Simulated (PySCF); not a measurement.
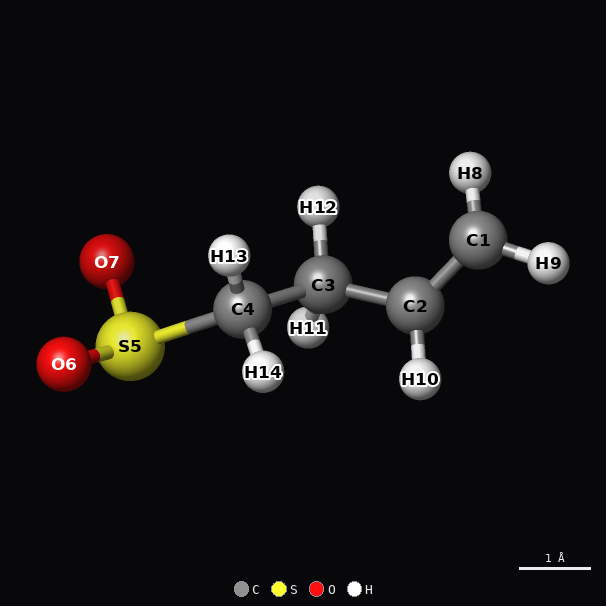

State: charge −1, singlet. Geometry: a frame of a GFN2-xTB molecular-dynamics simulation, not a minimum.

Which atoms are bonded, and how long are the bonds?

```json
{"bond": "C1–C2", "length (Å)": "1.328", "order": "double"}
{"bond": "C1–H8", "length (Å)": "1.061", "order": "single"}
{"bond": "C1–H9", "length (Å)": "1.084", "order": "single"}
{"bond": "C2–C3", "length (Å)": "1.464", "order": "single"}
{"bond": "C2–H10", "length (Å)": "1.115", "order": "single"}
{"bond": "C3–C4", "length (Å)": "1.516", "order": "single"}
{"bond": "C3–H11", "length (Å)": "1.090", "order": "single"}
{"bond": "C3–H12", "length (Å)": "1.139", "order": "single"}
{"bond": "C4–S5", "length (Å)": "1.941", "order": "single"}
{"bond": "C4–H13", "length (Å)": "1.071", "order": "single"}
{"bond": "C4–H14", "length (Å)": "1.122", "order": "single"}
{"bond": "S5–O6", "length (Å)": "1.481", "order": "delocalised"}
{"bond": "S5–O7", "length (Å)": "1.501", "order": "delocalised"}
```

Timing: the PBE0/pcSseg-1 NMR shielding run behind this (14 atoms in its input) needed 47 s (wall time) on one thread (processor not recorded).
